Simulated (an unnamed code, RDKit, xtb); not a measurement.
**C4H9NO2Si: ranking a sample of isomers**

A sample of isomers of C4H9NO2Si is drawn. Aim: find which of them has the lowest free energy at 298.15 K, then its properties. The sample is small against all isomers, and the most stable one of this formula need not be in it.

The funnel: GFN2-xTB relaxations, single points with a density functional, relaxations at B3LYP-D3(BJ)/def2-SVP, harmonic vibrations (at GFN2-xTB), and a last energy at a higher level. All values are calculated.

### 1 Drawing up candidates

Isomers were taken from a list of plausible structures; this is a sample, not all of them. That gives 14 candidates.

| label | SMILES | spin |
| --- | --- | --- |
| c277 | N[SiH2]C(=O)[C@@H]1CCO1 | singlet |
| c296 | O=COC/C=N\C[SiH3] | singlet |
| c327 | C=CCN(C=O)[SiH2]O | singlet |
| c329 | CN(C)[SiH]1OC=CO1 | singlet |
| c398 | N#CC[Si@H](O)CCO | singlet |
| c415 | C=N[SiH]1OCCCO1 | singlet |
| c444 | NC(=O)[Si@@H]1CCCO1 | singlet |
| c561 | C=CC(=O)[Si@H](N)OC | singlet |
| c626 | NCC#CC[SiH](O)O | singlet |
| c643 | CN[SiH2][C@@H]1CC(=O)O1 | singlet |
| c709 | N[SiH2]O[C@@H]1C=COC1 | singlet |
| c766 | CN[Si@@H]1OCCC1=O | singlet |
| c887 | CN[SiH2]O/C=C\C=O | singlet |
| c960 | C/C=N/[C@H]([SiH3])OC=O | singlet |

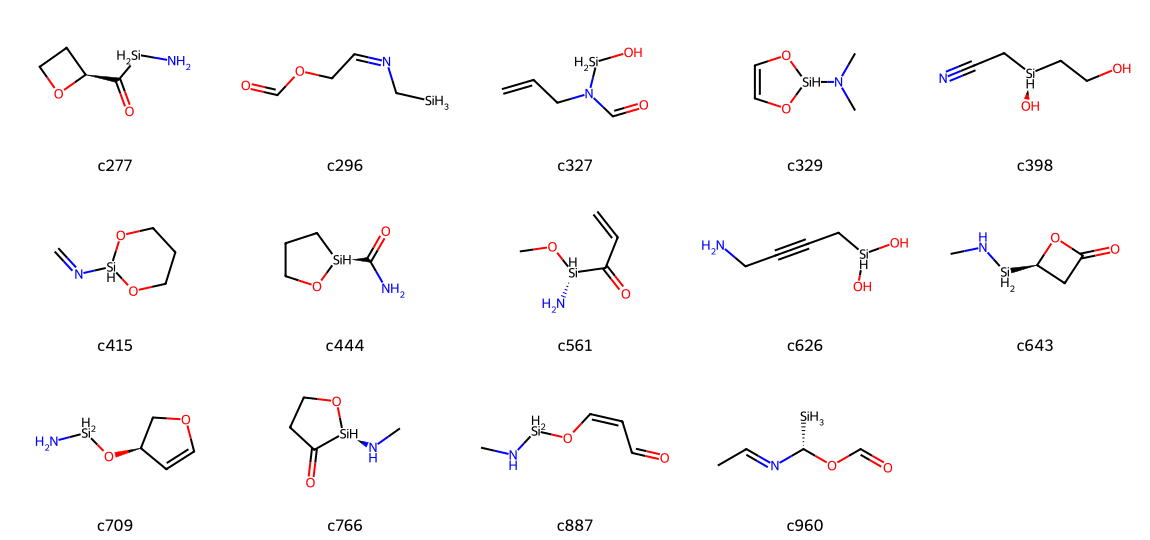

Structural formulas of the candidates.

Candidates are built by distance geometry, with a force field where one applies, in up to four conformers (letters a to d).

### 2 Cheap relaxation of all starts

All 48 starts are relaxed the same way. One of them, c887a (taken from a list of plausible isomers, embedded by distance geometry and MMFF94), in full:

Input file start.xyz:

```xyz
17
c887a
C     -1.654842    -3.317803     0.366177
C     -0.341343     1.068574     0.681606
C      0.327489     2.188665     0.375388
C      1.664372     2.497212     0.967791
N     -0.952255    -2.099117     0.478475
O      0.135614     0.150925     1.529901
O      2.238701     3.519677     0.692457
Si    -0.817357    -1.216228     1.923350
H     -1.239442    -4.142501     0.948021
H     -2.727353    -3.180162     0.666888
H     -1.655990    -3.704642    -0.647735
H      0.001197    -2.250185     0.129787
H     -0.092463    -2.067848     2.871080
H     -2.144208    -0.820826     2.373571
H     -1.272524     0.854810     0.176608
H     -0.075546     2.932387    -0.324669
H      2.065749     1.712903     1.665804
```

On the command line:

```sh
$ xtb start.xyz --gfn 2 --opt
```

Log, cut to the lines that bear on the results:

```text
* xtb version 6.7.1
[...]
          :  # basis functions                  47          :
[...]
          :  # electrons                        46          :
[...]
          :  Hamiltonian                  GFN2-xTB          :
[...]
          :  net charge                          0          :
          :  unpaired electrons                  0          :
[...]
   *** convergence criteria satisfied after 13 iterations ***
[...]
   *** GEOMETRY OPTIMIZATION CONVERGED AFTER 21 ITERATIONS ***
[...]
   *** convergence criteria satisfied after 3 iterations ***
[...]
         ::                     SUMMARY                     ::
         :::::::::::::::::::::::::::::::::::::::::::::::::::::
         :: total energy             -25.962217077669 Eh    ::
         :: gradient norm              0.000578332700 Eh/a0 ::
         :: HOMO-LUMO gap              2.874552867702 eV    ::
         ::.................................................::
         :: SCC energy               -26.260225847876 Eh    ::
         :: -> isotropic ES            0.061768054723 Eh    ::
         :: -> anisotropic ES          0.005369856172 Eh    ::
         :: -> anisotropic XC          0.003421195221 Eh    ::
         :: -> dispersion             -0.010953554034 Eh    ::
         :: repulsion energy           0.298008770207 Eh    ::
         :: add. restraining           0.000000000000 Eh    ::
         :: total charge              -0.000000000000 e     ::
         :::::::::::::::::::::::::::::::::::::::::::::::::::::
[...]
        23        2.0000           -0.3861764             -10.5084 (HOMO)
        24                         -0.2805385              -7.6338 (LUMO)
[...]
     #   Z          covCN         q      C6AA      α(0)
     1   6          3.715    -0.035    21.330     6.599
     2   6          2.835     0.125    25.241     8.233
     3   6          2.888    -0.096    30.417     9.042
     4   6          2.764     0.214    23.482     7.936
     5   7          2.588    -0.308    27.942     7.851
     6   8          1.625    -0.334    19.628     5.980
     7   8          0.857    -0.349    20.696     6.099
     8  14          3.529     0.529    98.856    19.183
     9   1          0.924     0.029     2.606     2.525
    10   1          0.925     0.039     2.463     2.454
    11   1          0.924     0.047     2.353     2.399
    12   1          0.861     0.158     1.348     1.818
    13   1          0.919    -0.065     4.469     3.306
    14   1          0.919    -0.073     4.697     3.390
[...]
     #   Z sym  total        # sym  WBO       # sym  WBO       # sym  WBO
 ---------------------------------------------------------------------------
     1   6      3.979 --     5      1.037    10      0.992    11      0.982
                             9      0.981
     2   6      3.938 --     3      1.704     6      1.158    15      0.964
     3   6      3.980 --     2      1.704     4      1.112    16      0.963
     4   6      3.934 --     7      1.836     3      1.112    17      0.932
     5   7      3.289 --     8      1.175     1      1.037    12      0.954
     6   8      2.363 --     2      1.158     8      0.959
     7   8      2.059 --     4      1.836
     8  14      3.939 --     5      1.175     6      0.959    14      0.883
                            13      0.879
     9   1      0.999 --     1      0.981
    10   1      0.999 --     1      0.992
    11   1      0.997 --     1      0.982
[...]
molecular dipole:
                 x           y           z       tot (Debye)
 q only:       -1.422      -1.782      -0.056
   full:       -1.453      -1.960      -0.224       6.228
molecular quadrupole (traceless):
[...]
          | TOTAL ENERGY              -25.962217077669 Eh   |
          | GRADIENT NORM               0.000578332700 Eh/α |
          | HOMO-LUMO GAP               2.874552867702 eV   |
           -------------------------------------------------
[...]
```

### 3 The minima found

48 of the 48 relaxations converged; 4 ended on a minimum already found. 44 distinct structures remain, the lowest 22 here:

| label | start | SMILES after | spin | energy (kcal/mol) |
| --- | --- | --- | --- | --- |
| c329a | drawn | CN(C)[SiH]1OC=CO1 | singlet | 0.0 |
| c415d | drawn | C=N[SiH]1OCCCO1 | singlet | 3.9 |
| c415a | drawn | C=N[SiH]1OCCCO1 | singlet | 4.4 |
| c327d | drawn | C=CCN(C=O)[SiH2]O | singlet | 19.7 |
| c327b | drawn | C=CCN(C=O)[SiH2]O | singlet | 23.2 |
| c327a | drawn | C=CCN(C=O)[SiH2]O | singlet | 23.2 |
| c327c | drawn | C=CCN(C=O)[SiH2]O | singlet | 24.8 |
| c709c | drawn | N[SiH2]O[C@@H]1C=COC1 | singlet | 26.6 |
| c709a | drawn | N[SiH2]O[C@@H]1C=COC1 | singlet | 26.9 |
| c709b | drawn | N[SiH2]O[C@@H]1C=COC1 | singlet | 28.2 |
| c766b | drawn | CN[Si@@H]1OCCC1=O | singlet | 32.7 |
| c766a | drawn | CN[Si@@H]1OCCC1=O | singlet | 33.0 |
| c766d | drawn | CN[Si@@H]1OCCC1=O | singlet | 33.6 |
| c766c | drawn | CN[Si@@H]1OCCC1=O | singlet | 34.5 |
| c444a | drawn | NC(=O)[Si@@H]1CCCO1 | singlet | 35.0 |
| c887a | drawn | CN[SiH2]O/C=C\C=O | singlet | 41.4 |
| c887b | drawn | CN[SiH2]O/C=C\C=O | singlet | 42.1 |
| c887d | drawn | CN[SiH2]O/C=C\C=O | singlet | 43.8 |
| c887c | drawn | CN[SiH2]O/C=C\C=O | singlet | 44.3 |
| c626c | drawn | NCC#CC[SiH](O)O | singlet | 44.7 |
| c626a | drawn | NCC#CC[SiH](O)O | singlet | 44.8 |
| c626b | drawn | NCC#CC[SiH](O)O | singlet | 45.9 |

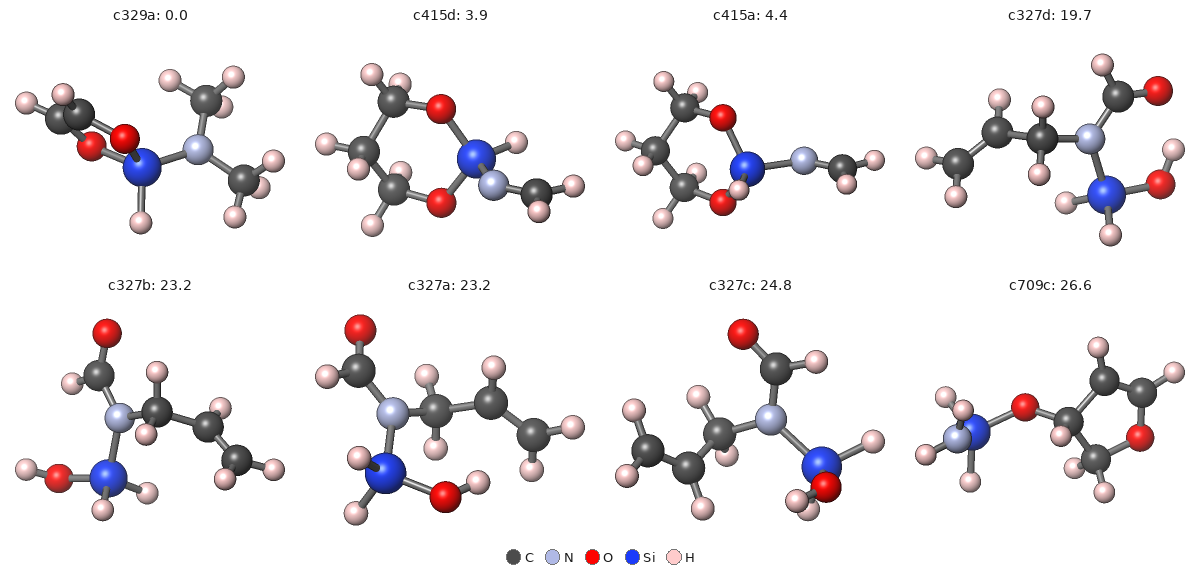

The 8 lowest minima that did not fall apart, with their GFN2-xTB energies in kcal/mol.

### 4 Screening with a density functional

A choice of the minima (the low ones first, few conformers of a pattern, up to a cap) and the lowest that fell apart get a single point at r2SCAN-D4/def2-SVP on the tight-binding geometry, and one at HF/STO-3G for comparison. The lowest singlets are also tried as triplets at the same geometry (label ending in t). Within 30 kcal/mol but not screened, among others: c327a, c327c, c709b. The first, c329a:

Input file input.yaml:

```yaml
crystal:
  periodic: [false, false, false]
  atoms:
    - {symbol: C, position_ang: [-1.209660, -0.994378, 1.698287]}
    - {symbol: C, position_ang: [0.636106, 0.454675, 1.163649]}
    - {symbol: C, position_ang: [-0.813811, -3.223371, -1.889209]}
    - {symbol: C, position_ang: [-1.964681, -2.569538, -1.964361]}
    - {symbol: N, position_ang: [-0.349867, -0.464022, 0.664937]}
    - {symbol: O, position_ang: [0.196585, -2.495079, -1.332486]}
    - {symbol: O, position_ang: [-1.914434, -1.300686, -1.469045]}
    - {symbol: Si, position_ang: [-0.370602, -0.975415, -0.958563]}
    - {symbol: H, position_ang: [-1.969479, -1.631023, 1.253426]}
    - {symbol: H, position_ang: [-1.703879, -0.173753, 2.226614]}
    - {symbol: H, position_ang: [-0.636439, -1.578844, 2.425798]}
    - {symbol: H, position_ang: [1.227501, 0.837817, 0.338164]}
    - {symbol: H, position_ang: [0.151619, 1.293840, 1.671530]}
    - {symbol: H, position_ang: [1.305224, -0.037409, 1.876822]}
    - {symbol: H, position_ang: [0.287820, 0.003328, -1.806008]}
    - {symbol: H, position_ang: [-0.583676, -4.226338, -2.190411]}
    - {symbol: H, position_ang: [-2.909656, -2.906625, -2.342811]}
basis:
  gaussian:
    orbitals: def2-SVP
hamiltonian:
  xc: r2scan
  dispersion: d4
scf:
  lower_state_search: "off"
```

On the command line:

```sh
$ dft run input.yaml --threads 4 --pin off --max-ram 7830MiB --events-out events.jsonl --progress --plain --runs-dir runs
```

Log, cut to the lines that bear on the results:

```text
Warning: RAYON_NUM_THREADS=4 ignored (pool sized by the plan → 4); use --threads N
Functional definition: r2SCAN
  name "r2SCAN"
[...]
1808 factors; their error is unknown
[...]
mean field -17741.83610112 eV, -652.0004508678 hartree, gradient 5.5e-6 eV, S^2 0.000000; 0 other end points of the search recorded, 0 dependent functions left out
reference -17741.83611329 eV, -652.0004513150 hartree; 35, 35 occupied and 126, 126 virtual orbitals, 1808 factors
Total energy: -17741.95373383 eV, -652.0047737903 hartree
Checks for a lower state left out: stability, starts, cluster_reference, orbital_swaps, neighbouring_geometries, increment
```

It took 2.4 s on 4 threads of Arm Neoverse V1, shared host; peak memory 0.22 GiB.

Relative energies in kcal/mol, each column from its lowest structure that stays in one piece:

| label | SMILES | spin | GFN2-xTB | HF/STO-3G | r2SCAN-D4/def2-SVP |
| --- | --- | --- | --- | --- | --- |
| c329a | CN(C)[SiH]1OC=CO1 | singlet | 0.0 | 0.0 | 0.0 |
| c415a | C=N[SiH]1OCCCO1 | singlet | 4.4 | 7.2 | 1.4 |
| c415d | C=N[SiH]1OCCCO1 | singlet | 3.9 | 6.6 | 1.7 |
| c327d | C=CCN(C=O)[SiH2]O | singlet | 19.7 | 51.8 | 8.9 |
| c327b | C=CCN(C=O)[SiH2]O | singlet | 23.2 | 54.4 | 11.5 |
| c709a | N[SiH2]O[C@@H]1C=COC1 | singlet | 26.9 | 27.4 | 26.0 |
| c709c | N[SiH2]O[C@@H]1C=COC1 | singlet | 26.6 | 27.2 | 26.3 |
| c415at | C=N[SiH]1OCCCO1 | triplet | – | – | 76.6 |
| c329at | CN(C)[SiH]1OC=CO1 | triplet | – | – | 92.2 |

### 5 Third filter: density-functional geometries

3 candidates are relaxed at B3LYP-D3(BJ)/def2-SVP (chosen among the lowest in one piece, one conformer a pattern). The first, c329a:

input.yaml: that of step 4 with these lines changed.

```diff
@@ -24,5 +24,7 @@
 hamiltonian:
-  xc: r2scan
-  dispersion: d4
+  xc: {name: B3LYP}
+  dispersion: d3bj
 scf:
   lower_state_search: "off"
+relax:
+  f_tol: 0.006
```

On the command line:

```sh
$ dft run input.yaml --threads 4 --pin off --max-ram 7830MiB --events-out events.jsonl --progress --plain --runs-dir runs
```

Log, cut to the lines that bear on the results:

```text
Warning: RAYON_NUM_THREADS=4 ignored (pool sized by the plan → 4); use --threads N
[...]
Functional definition: B3LYP
  name "B3LYP"
[...]
1768 factors; integrals over basis functions are off by at most 3.1e-4 eV
[...]
mean field -17748.54266622 eV, -652.2469125892 hartree, gradient 6.9e-6 eV, S^2 0.000000; 0 other end points of the search recorded, 0 dependent functions left out
[...]
reference -17748.54294982 eV, -652.2469230114 hartree; 35, 35 occupied and 126, 126 virtual orbitals, 1768 factors
relax step   1: F+E_penalty+E_count = -17749.27591736 eV  Δ(F+E_penalty+E_count) = +0.000e0 eV  max|allowed force component| = 1.215e0 eV/Å  Δτ_max = 0.0000 Å  (16 SCF iters, accepted)
[...]
relax step   5: F+E_penalty+E_count = -17749.43103018 eV  Δ(F+E_penalty+E_count) = -4.834e-3 eV  max|allowed force component| = 6.921e-2 eV/Å  Δτ_max = 0.0206 Å  (21 SCF iters, accepted)
[...]
Atom 8 at    -1.605191    -2.013504     1.181365 Å, force     0.002244     0.003316     0.001498 eV/Å
Atom 9 at    -1.778903    -0.505722     2.115108 Å, force     0.002093    -0.002137    -0.000847 eV/Å
Atom 10 at    -0.416690    -1.614740     2.447868 Å, force    -0.001985     0.000918    -0.001696 eV/Å
Atom 11 at     1.120456     1.085159     0.355512 Å, force    -0.000377    -0.000093     0.000082 eV/Å
Atom 12 at    -0.107069     1.393354     1.611242 Å, force     0.000912    -0.001693    -0.000785 eV/Å
Atom 13 at     1.252376     0.285549     1.943515 Å, force    -0.001219     0.000536    -0.001383 eV/Å
Atom 14 at     0.652208    -0.110134    -1.732695 Å, force     0.000154     0.000235     0.000056 eV/Å
Atom 15 at    -0.951703    -4.328661    -1.956100 Å, force    -0.000374    -0.000348     0.000955 eV/Å
Atom 16 at    -3.008729    -2.659855    -2.453747 Å, force    -0.000745     0.000061     0.000830 eV/Å
Dipole moment:     0.001283     0.083450     0.273535 e Å
Checks for a lower state left out: stability, starts, cluster_reference, orbital_swaps, neighbouring_geometries, increment
```

Wall time 47 s (4 threads of Arm Neoverse V1, shared host); peak memory 0.45 GiB.

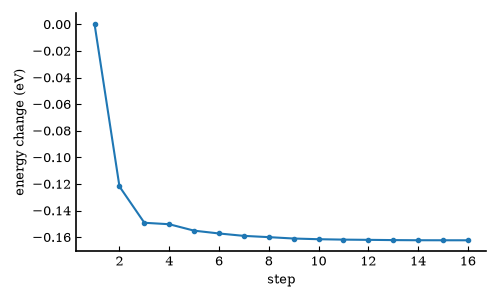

Energy along the run, all evaluated steps.

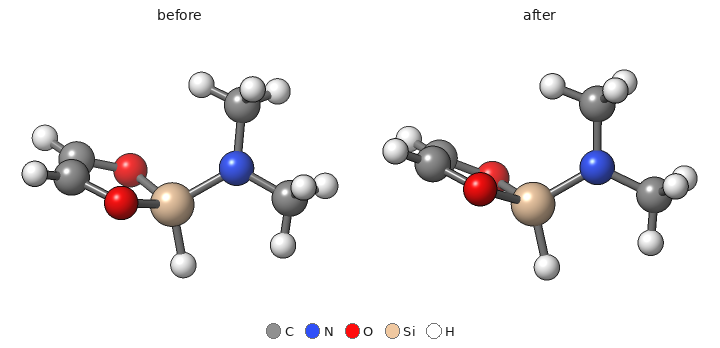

Before and after, at one scale.

After the run. Some bond lengths: C3–C4 1.343 Å, C1–N5 1.453 Å, C2–N5 1.449 Å, C3–O6 1.379 Å, C4–O7 1.380 Å, N5–Si8 1.704 Å, O6–Si8 1.703 Å, O7–Si8 1.703 Å, C1–H9 1.100 Å, C1–H10 1.107 Å, C1–H11 1.107 Å, C2–H12 1.100 Å, C2–H13 1.107 Å, C2–H14 1.107 Å, Si8–H15 1.478 Å, C3–H16 1.089 Å. Some angles: C3–C4–O7 114.4°, C4–C3–O6 114.4°, C1–N5–C2 115.0°, C1–N5–Si8 120.4°, C2–N5–Si8 124.5°, C3–O6–Si8 108.7°, C4–O7–Si8 108.7°, N5–Si8–O6 114.1°, N5–Si8–O7 114.1°, O6–Si8–O7 93.6°.

### 6 Ranking at B3LYP-D3(BJ)/def2-SVP

| label | spin | r2SCAN-D4/def2-SVP (kcal/mol) | B3LYP-D3(BJ)/def2-SVP, relaxed (kcal/mol) | time |
| --- | --- | --- | --- | --- |
| c415a | singlet | 1.4 | 0.0 | 50 s |
| c329a | singlet | 0.0 | 2.7 | 47 s |
| c327d | singlet | 8.9 | 8.7 | 89 s |

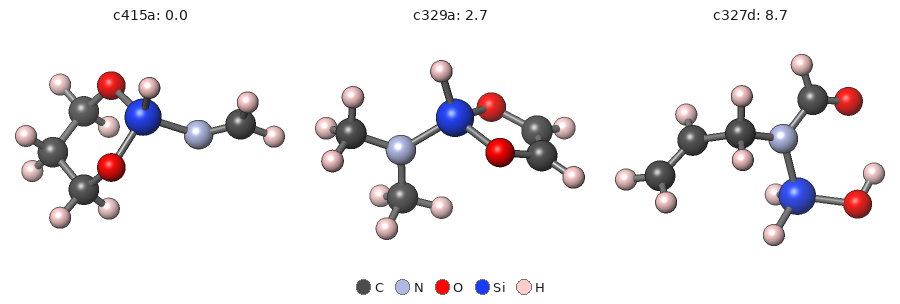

The relaxed structures, with energies at B3LYP-D3(BJ)/def2-SVP in kcal/mol.

### 7 Are they minima? Harmonic frequencies

The lowest few in one piece go on as finalists. In this search the thermal terms come from GFN2-xTB at its own nearest minimum. The first, c415a:

Input file start.xyz:

```xyz
17
c415a
C     -2.576549     0.729720    -1.143786
C      0.869695    -1.503376     1.070701
C      1.808730    -2.062358    -0.001247
C      1.212608    -1.978704    -1.408715
N     -1.657912    -0.089844    -0.859188
O      0.531373    -0.141932     0.822350
O      0.890121    -0.638786    -1.769722
Si     0.041108     0.303317    -0.699325
H     -2.416446     1.815825    -1.330307
H     -3.630008     0.398712    -1.226001
H      0.341024     1.734884    -0.932252
H      1.348496    -1.550667     2.061742
H     -0.052518    -2.113954     1.119384
H      2.042534    -3.114901     0.232877
H      2.757454    -1.499626     0.022095
H      1.931225    -2.358704    -2.152241
H      0.305764    -2.610587    -1.472071
```

On the command line:

```sh
$ xtb start.xyz --gfn 2 --ohess tight
```

Log, cut to the lines that bear on the results:

```text
* xtb version 6.7.1
[...]
          :  # basis functions                  47          :
[...]
          :  # electrons                        46          :
[...]
          :  Hamiltonian                  GFN2-xTB          :
[...]
          :  net charge                          0          :
          :  unpaired electrons                  0          :
[...]
   *** convergence criteria satisfied after 13 iterations ***
[...]
   *** GEOMETRY OPTIMIZATION CONVERGED AFTER 20 ITERATIONS ***
[...]
   *** convergence criteria satisfied after 3 iterations ***
[...]
         ::                     SUMMARY                     ::
         :::::::::::::::::::::::::::::::::::::::::::::::::::::
         :: total energy             -26.021154575826 Eh    ::
         :: gradient norm              0.000549273536 Eh/a0 ::
         :: HOMO-LUMO gap              2.778607817421 eV    ::
         ::.................................................::
         :: SCC energy               -26.297731782462 Eh    ::
         :: -> isotropic ES            0.064891030222 Eh    ::
         :: -> anisotropic ES          0.004456526340 Eh    ::
         :: -> anisotropic XC          0.002692755882 Eh    ::
         :: -> dispersion             -0.012254202217 Eh    ::
         :: repulsion energy           0.276577206636 Eh    ::
         :: add. restraining           0.000000000000 Eh    ::
         :: total charge              -0.000000000000 e     ::
         :::::::::::::::::::::::::::::::::::::::::::::::::::::
[...]
        23        2.0000           -0.3691979             -10.0464 (HOMO)
        24                         -0.2670857              -7.2678 (LUMO)
[...]
molecular dipole:
                 x           y           z       tot (Debye)
 q only:        0.187      -0.049       0.035
   full:        0.307      -0.140       0.070       0.875
molecular quadrupole (traceless):
[...]
          | TOTAL ENERGY              -26.021154575825 Eh   |
          | TOTAL ENTHALPY            -25.880708368566 Eh   |
          | TOTAL FREE ENERGY         -25.924904962956 Eh   |
          | GRADIENT NORM               0.000549216996 Eh/α |
[...]
```

### 8 Zero-point energy and free-energy terms

As xtb prints them, at 298.15 K, with its own treatment of low modes:

| label | SMILES | spin | lowest mode (cm⁻¹) | zero-point (kcal/mol) | G − E (kcal/mol) |
| --- | --- | --- | --- | --- | --- |
| c415a | C=N[SiH]1OCCCO1 | singlet | 52 | 81.9 | 60.4 |
| c329a | CN(C)[SiH]1OC=CO1 | singlet | 9i | 81.5 | 59.4 |
| c327d | C=CCN(C=O)[SiH2]O | singlet | 36 | 78.3 | 56.1 |

c329a keeps an imaginary mode, a small one that points to a nearly free motion; the harmonic terms are rough for it.

(Part 1 of 2 ends here.)
